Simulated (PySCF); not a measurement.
C₃H₉GeN (SMILES [NH2][GeH2][CH]1CC1)

Input

```
{"job": {"kind": "uv", "xc": "CAM-B3LYP", "basis": "def2-SVPD", "nstates": 8, "ntriplets": 3}, "charge": 0, "multiplicity": 1}
N      2.408923    -0.909065     0.298619
Ge     1.289408     0.483337    -0.024040
C     -0.585927     0.216008     0.512448
C     -1.689729     0.852742    -0.279241
C     -1.477334    -0.619846    -0.360547
H      2.642406    -1.083430     1.266222
H      2.148251    -1.791237    -0.120804
H      1.921411     1.652488     0.676429
H      1.341751     0.685827    -1.512245
H     -0.762333     0.131933     1.579389
H     -1.420742     1.449738    -1.139120
H     -2.554061     1.222452     0.252847
H     -1.064306    -1.016514    -1.278844
H     -2.198394    -1.274906     0.106721
```

Launched as:

```sh
OMP_NUM_THREADS=1 python probes_run.py task.json out
```

Geometry: GFN2-xTB.

These are results of CAM-B3LYP/def2-SVPD, SCF density, gas phase (PySCF 2.14.0), not measurements.

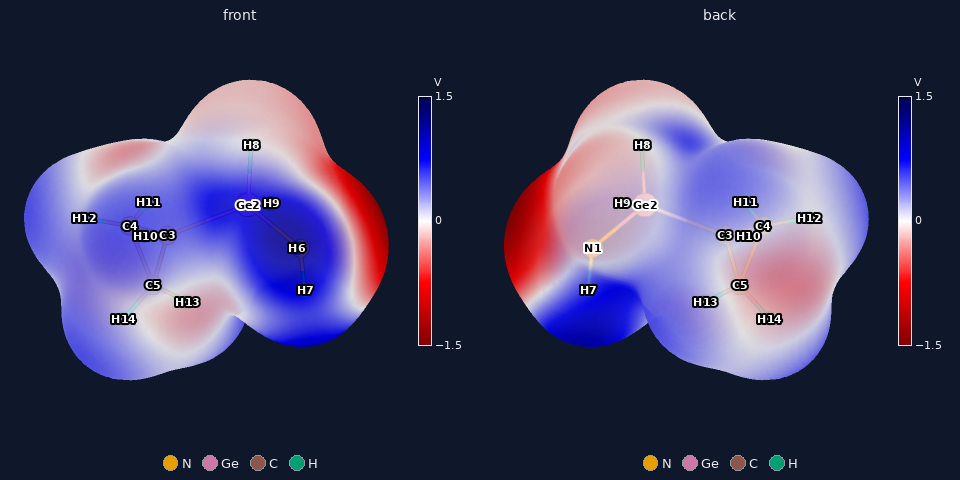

Figure 1. The molecular electrostatic potential painted on the density surface at 0.001 e/bohr³, seen from the front and from behind; red is negative and blue positive.

Q: Describe the electrostatic potential map.

A: The most negative region (about −1.4 V, or −32 kcal/mol for a unit charge) lies over N1, the most positive (about +1.1 V, or +25 kcal/mol for a unit charge) over H6 and H7. N1 is a likely acceptor of a hydrogen bond.

Q: How polar is the molecule by this calculation?

A: Its dipole moment is 1.62 D.

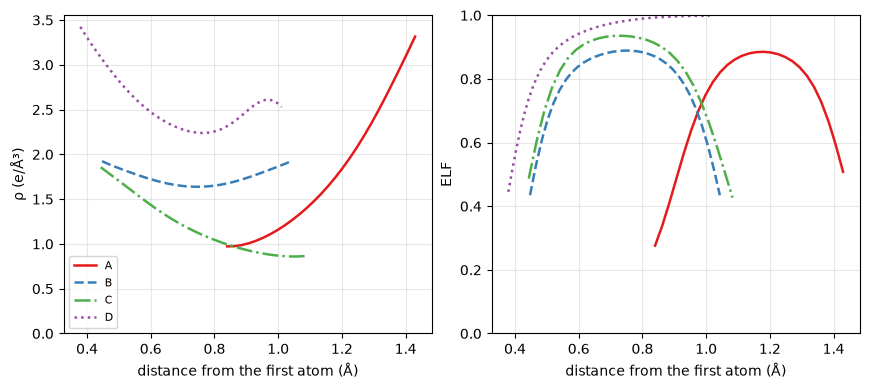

Figure 2. Total electron density and ELF along straight lines between neighbouring atoms. The curves leave out the atomic cores.

Q: Which curve belongs to which contact (C–C, C–Ge, Ge–N and N–H)? The first atom named is at distance zero.

A: Curve A: Ge–N (1.82 Å): ρ is about 1 e/Å³ halfway; the ELF peaks at about 0.90 in the valence shell of N, 0.6 Å from its nucleus, and is about 0.50 at the midpoint. Curve B: C–C (1.49 Å): the density is about 1.6 e/Å³ at the midpoint; the ELF peaks at about 0.90 between the atoms (localised, covalent bonding). Curve C: C–Ge (1.97 Å): ρ is about 0.88 e/Å³ halfway; the ELF peaks at about 0.95 in the valence shell of C, 0.7 Å from its nucleus, and is about 0.75 at the midpoint. Curve D: N–H (1.01 Å): ρ is about 2.8 e/Å³ halfway; the ELF climbs to about 1 towards the hydrogen, as it does in any bond to H; an ordinary covalent bond to hydrogen.

The TDDFT CAM-B3LYP/def2-SVPD run behind this (14 atoms in its input) took 96 s on one thread of Intel Xeon at 2.5 GHz, with a peak memory of 0.79 GiB. The host was shared with other jobs.
